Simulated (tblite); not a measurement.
# SiHCl: frequency calculation

The run: frequency calculation of SiHCl, multiplicity 3. Method and program: GFN2-xTB harmonic vibrations, gas phase (tblite 0.8.0).

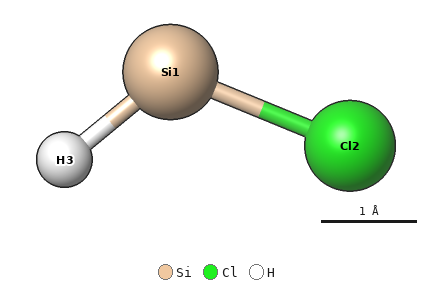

**Figure 1.** The structure (ball-and-stick view, seen on its broad side; atoms are numbered from 1 in the order of the input).

Key numbers:

```csv
quantity,value
outcome,converged
total energy,−182.3016 eV
zero-point energy,4.6200 kcal/mol
hardware,"1 CPU thread, shared host"
peak memory,0.19 GiB
```

The input:
```
{"job": {"kind": "ir", "xc": "GFN2-xTB", "basis": "xTB"}, "charge": 0, "multiplicity": 3}
Si    -0.262348     0.558520    -0.005492
Cl     1.645514    -0.176891    -0.023544
H     -1.360204    -0.386704     0.003929
```

The first line tells a small driver script what to run in tblite; the rest is the geometry in Å.

Run as:
```bash
OMP_NUM_THREADS=1 python <driver script> task.json out
```

What the program printed:
```
mode    cm-1     km/mol
  1     463.9     37.03
  2     483.3     78.79
  3    2284.3    179.17
ZPE 19.329  H(298)-E 30.529  G(298)-E -47.432 kJ/mol  S 261.48 J/(mol K)
```

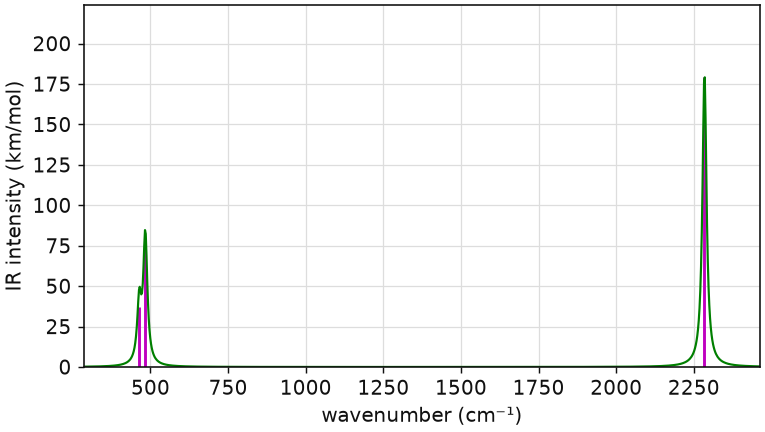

**Figure 2.** Harmonic infrared spectrum, unscaled: sticks (degenerate modes added up, dark ones marked on the axis) with a Lorentzian envelope of 16 cm⁻¹ full width, scaled to the tallest stick. 3 modes from 464 to 2284 cm⁻¹, none imaginary. The strongest line is at 2284 cm⁻¹ (179 km/mol). All modes, in cm⁻¹ (km/mol): 464 (37), 483 (79), 2284 (179).

Cost: the GFN2-xTB harmonic vibrations run behind this (3 atoms in its input) took 0.06 s of wall time on one thread of Intel Xeon at 2.8 GHz. The machine was shared with other jobs, which can slow a run.
